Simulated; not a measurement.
# I(V) of Ag(111) / 4.5 Å / 5 layers Al(111) / 5.5 Å / Ag(111), part 2 of 2

How does Ag(111) / 4.5 Å / 5 layers Al(111) / 5.5 Å / Ag(111) conduct as the bias rises, and where does the voltage fall?

unnamed code; plane-wave DFT, PBE, PAW files; density and current solved under bias between two reservoirs (Landauer), atoms on ideal sites; PAW set soft_1.

So far. Step 2 (With a voltage probe of 50 meV): The biased cycles converged, and the potential of a lead differs from one period to the next by at most 45 meV, within some hundredths of an eV as wanted.

## (3) Coherent transport alone

The probe is taken away, which leaves coherent transport: elastic scattering and the film's resonances stay, the loss of phase and energy in the film goes, and states bound in the film are filled by rule, by the side they lie on.

input.yaml reads:

```yaml
crystal:
  lattice:
    - [2.8893797293, 0.0, 0.0]
    - [-1.4446898646, 2.5022762467, 0.0]
    - [0.0, 0.0, 80.3576531888]
  atoms:
    - { symbol: Ag, position: [0.0, 0.0, 0.0871105579] }
    - { symbol: Ag, position: [0.3333333333, 0.6666666667, 0.1164689149] }
    - { symbol: Ag, position: [0.6666666667, 0.3333333333, 0.1458272719] }
    - { symbol: Ag, position: [0.0, 0.0, 0.1751856289] }
    - { symbol: Ag, position: [0.3333333333, 0.6666666667, 0.2045439859] }
    - { symbol: Ag, position: [0.6666666667, 0.3333333333, 0.2339023429] }
    - { symbol: Ag, position: [0.0, 0.0, 0.2632606999] }
    - { symbol: Ag, position: [0.3333333333, 0.6666666667, 0.2926190569] }
    - { symbol: Ag, position: [0.6666666667, 0.3333333333, 0.3219774139] }
    - { symbol: Ag, position: [0.0, 0.0, 0.3513357709] }
    - { symbol: Ag, position: [0.3333333333, 0.6666666667, 0.3806941279] }
    - { symbol: Al, position: [0.6666666667, 0.3333333333, 0.4366937722] }
    - { symbol: Al, position: [0.0, 0.0, 0.4652357948] }
    - { symbol: Al, position: [0.3333333333, 0.6666666667, 0.4937778173] }
    - { symbol: Al, position: [0.6666666667, 0.3333333333, 0.5223198398] }
    - { symbol: Al, position: [0.0, 0.0, 0.5508618623] }
    - { symbol: Ag, position: [0.0, 0.0, 0.6193058721] }
    - { symbol: Ag, position: [0.3333333333, 0.6666666667, 0.6486642291] }
    - { symbol: Ag, position: [0.6666666667, 0.3333333333, 0.6780225861] }
    - { symbol: Ag, position: [0.0, 0.0, 0.7073809431] }
    - { symbol: Ag, position: [0.3333333333, 0.6666666667, 0.7367393001] }
    - { symbol: Ag, position: [0.6666666667, 0.3333333333, 0.7660976571] }
    - { symbol: Ag, position: [0.0, 0.0, 0.7954560141] }
    - { symbol: Ag, position: [0.3333333333, 0.6666666667, 0.8248143711] }
    - { symbol: Ag, position: [0.6666666667, 0.3333333333, 0.8541727281] }
    - { symbol: Ag, position: [0.0, 0.0, 0.8835310851] }
    - { symbol: Ag, position: [0.3333333333, 0.6666666667, 0.9128894421] }
kpoints:
  mp_grid: { grid: [8, 8, 1] }
hamiltonian:
  xc: pbe
  pseudopotentials: { kind: paw, paw: { folder: soft_1 } }
scf:
  occupations: { method: fermi_dirac, width: 0.1 }
  max_iter: 80
output:
  current_voltage:
    leads: [[4, 5], [20, 21]]
    bias: [0.5]
    kmesh: [14, 14]
    de: 0.036
    electrode_ends: [10, 16]
  write_potential: true
  write_density: true
  volumetric_format: npy
```

Run with:

```sh
dft run input.yaml --threads 4 --pin off --max-ram 15360MiB --backend cpu --events-out ev --progress --plain --runs-dir out
```

Numbers of over 12 decimals in the logs are rounded to 6 here.

Log:

```text
[...]
Crystal: 27 atoms, lattice volume = 580.988 Å³
Basis set: ecut = 420 eV, 11345 PW (Γ)
Bands: 260, of which v1, the nominal top of the filled ones, is band 217 counted from 1 (216 counted from 0)
Symmetry: 6 space group operations
[...]
k-points: 10 of 64 (time reversal used)
[...]
SCF iter   1: F=—  HF=-169687.817913 eV  |F-HF|=—  |Δ(HF+E_count)|=         —  Δρ=6.47e-2  dr2=9.87e2  ethr=3.10e-3  ⟨swp⟩=6.6  Hψ=10359  notcnv=0  defer=107
[...]
SCF iter  11: F=-169678.558550 eV  HF=-169678.558550 eV  |F-HF|=2.92e-8  |Δ(HF+E_count)|=   5.92e-8  Δρ=2.42e-6  dr2=3.74e-8  ethr=2.31e-11  ⟨swp⟩=13.0  Hψ=10836  notcnv=0
SCF 1 converged in 11 iterations: F = -169678.558550 eV  dr2 = 3.74e-8
[...]
bias +0 V, iteration  1: dr2 8.48e-2 eV, mean Fermi level 11.3435 eV
bias +0 V, iteration  2: dr2 3.06e-3 eV, mean Fermi level 11.3420 eV
bias +0 V, iteration  3: dr2 7.44e-4 eV, mean Fermi level 11.3445 eV
bias +0 V, iteration  4: dr2 2.17e-5 eV, mean Fermi level 11.3442 eV
bias +0 V, iteration  5: dr2 1.24e-6 eV, mean Fermi level 11.3444 eV
bias +0 V, iteration  6: dr2 1.04e-7 eV, mean Fermi level 11.3444 eV
bias +0 V, iteration  7: dr2 1.22e-8 eV, mean Fermi level 11.3445 eV
bias +0.5 V, iteration  1: dr2 1.69e2 eV, mean Fermi level 11.3032 eV
bias +0.5 V, iteration  2: dr2 1.34e1 eV, mean Fermi level 11.3018 eV
bias +0.5 V, iteration  3: dr2 8.30e-1 eV, mean Fermi level 11.3078 eV
bias +0.5 V, iteration  4: dr2 2.37e-2 eV, mean Fermi level 11.3087 eV
bias +0.5 V, iteration  5: dr2 5.34e-5 eV, mean Fermi level 11.3086 eV
bias +0.5 V, iteration  6: dr2 3.48e-5 eV, mean Fermi level 11.3085 eV
bias +0.5 V, iteration  7: dr2 1.75e-6 eV, mean Fermi level 11.3085 eV
bias +0.5 V, iteration  8: dr2 9.73e-7 eV, mean Fermi level 11.3084 eV
bias +0.5 V, iteration  9: dr2 9.71e-8 eV, mean Fermi level 11.3085 eV
transmission: 114 of 1104 steps passed
transmission: 222 of 1104 steps passed
[...]
transmission: 1104 of 1104 steps passed
[...]
SCF converged after 11 iterations
Free energy (F): -169678.558550 eV
[...]
Internal energy: -169678.213253 eV  (E = F + TS)
E sigma→0 (E₀):  -169678.385902 eV
Entropy (-TS):   -0.345297 eV (-12.789 meV/atom)
Fermi energy:    11.336655 eV
[...]
--- Band table (eV; the first three rows and the last of 10) ---
  k-point 0: bands = [... 213 lower, 8.3411, 8.3417, 8.3417, 8.4109, 8.4109, 8.4120, 8.4120, 9.1867, ... 39 higher]
  k-point 1: bands = [... 213 lower, 8.3593, 8.4306, 8.4316, 8.7181, 8.7288, 9.3401, 9.3480, 10.1046, ... 39 higher]
  k-point 2: bands = [... 213 lower, 9.0452, 9.0642, 9.3289, 9.7915, 9.8029, 10.6084, 10.6186, 11.4683, ... 39 higher]
  k-point 9: bands = [... 213 lower, 13.5965, 13.5976, 13.6460, 13.6469, 13.6617, 13.6824, 13.6829, 13.8152, ... 39 higher]
--- Current–voltage curve ---
[...]
electrodes : end at 30.59 and 49.77 Å
  density    : 290 bands, filled at a thermal energy of 1.000e-1 eV; current at 300 K
[...]
At 0 V the conductance is 2.4240e-6 S, 3.3526e13 S/m².
  At 0.5 V, more electrons lie in bound states, which couple to no lead and are filled by their side, than have moved since 0 V: before a thin film that holds them the field can be low. See output.current_voltage.electrode_ends.
```

Elapsed: 3.3 min, on 4 threads of Intel Xeon Platinum 8559C (Emerald Rapids), shared host; peak memory 3.8 GiB.

Numbers from this step:

* conductance at 0 V: 3.35e13 S/m²
* conductance at 0 V per cell: 0.03128 G₀
* current at 0.5 V: 1.25e-6 A
* voltage drop at 0.5 V: 0.4902 V
* I/V at the lowest positive bias, per cell: 0.03230 G₀

Cell area 7.230 Å². Current through one cell, I against bias:

```tsv
bias (V)	current through one cell, I (μA)
0.000	0
0.500	1.25
```

Curves for up to five of the biases; the window between the two Fermi levels is ±V/2. The transmission per spin, zone mean by energy, zero at the mean Fermi level; read off at these points:

```tsv
energy (eV)	0 V	0.5 V
-0.540	-	0.0196
-0.432	-	0.0219
-0.288	0.0166	0.0424
-0.252	0.0369	0.0400
-0.180	0.0235	0.0277
-0.072	0.0382	0.0226
-0.036	0.0479	0.0367
0.000	0.0275	0.0235
0.072	0.0248	0.0400
0.144	0.0334	0.0427
0.180	0.0292	0.0459
0.288	0.0152	0.0313
0.432	-	0.0207
0.540	-	0.0200
```

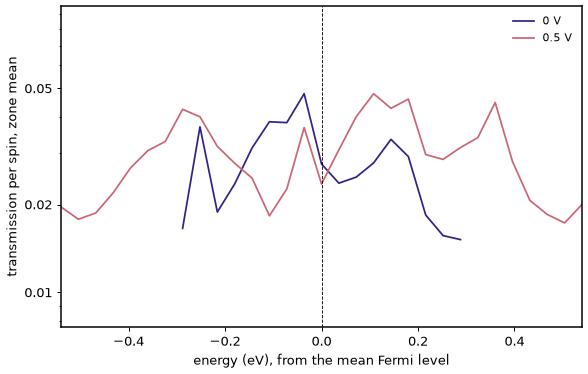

Transmission per spin, zone mean against energy.

Table of open channels of the leads at 0 V, zone mean by energy, zero at the Fermi level:

```tsv
energy (eV)	channels left	channels right
-0.288	0.842	0.842
-0.252	0.842	0.842
-0.216	0.842	0.842
-0.180	0.842	0.842
-0.144	0.842	0.842
-0.108	0.842	0.842
-0.072	0.842	0.842
-0.036	0.842	0.842
0.000	0.842	0.842
0.036	0.842	0.842
0.072	0.811	0.811
0.108	0.811	0.811
0.144	0.811	0.811
0.180	0.811	0.811
0.216	0.811	0.811
0.252	0.811	0.811
0.288	0.811	0.811
```

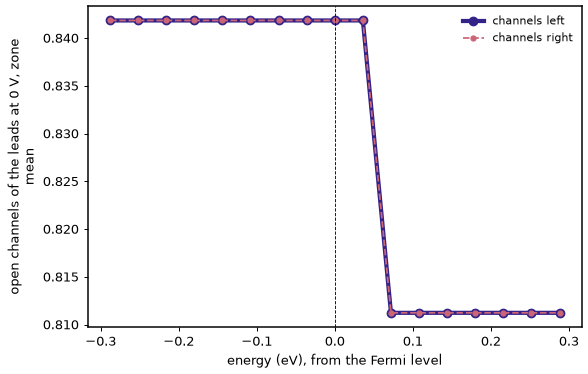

Open channels of the leads at 0 V, zone mean against energy.

Hartree potential energy less that at 0 V, planar mean, 0.5 V against z:

```tsv
z (Å)	Hartree potential energy less that at 0 V, planar mean, 0.5 V (eV)
0	-0.0352
5	0.189
10	0.213
15	0.211
20	0.209
25	0.208
30	0.209
35	0.177
40	0.177
45	0.166
50	-0.279
55	-0.280
60	-0.280
65	-0.284
70	-0.285
75	-0.271
80	-0.0518
```

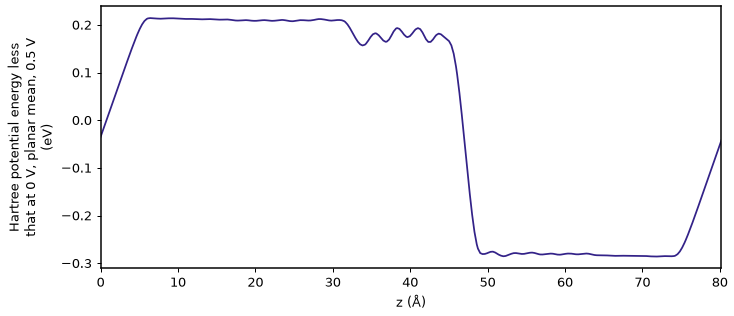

Hartree potential energy less that at 0 V, planar mean, 0.5 V against z.

The conductance at 0 V is 3.4e13 S/m², 2.9 % over the 3.3e13 S/m² of the last finished run.

## (4) Summary of results

| Property | Result |
| --- | --- |
| conductance at 0 V, with the probe | 3.3e13 S/m² |
| current density at 0.5 V, with the probe | 1.65e13 A/m² |
| voltage drop at 0.5 V, with the probe | 0.489 V |

In words: With the voltage probe the junction passes 1.7e13 A/m² at 0.5 V and has a conductance of 3.3e13 S/m² at 0 V. With 0.030 G0 per surface cell the junction is in the tunnelling regime. 97.8 % of the bias falls between the cuts in the two leads at 0.5 V, the rest at the reservoirs. On every other k-point the current with the probe differs by up to 2.5 % (at 0.5 V), a sign, though no proof, that the mesh serves. On every other k-point the current without the probe differs by up to 9.1 % (at 0.5 V), a sign, though no proof, that the mesh serves. With the voltage probe the current at 0.5 V is 0.956 times that of coherent transport alone, a difference no larger than the currents' own change on the half mesh. Al(111) is stretched by 0.94 % in plane to fit Ag(111), at its own atomic volume.

[Logs are printed without paths, hosts, clocks, repeated set-up lines and the standing remarks that a program may print on its own settings, such as how far it seeks lower states.]

[Hosts, paths, dates, database ids (printed as entryN), source tags and the programs' standing remarks are cut or masked in the printed files.]
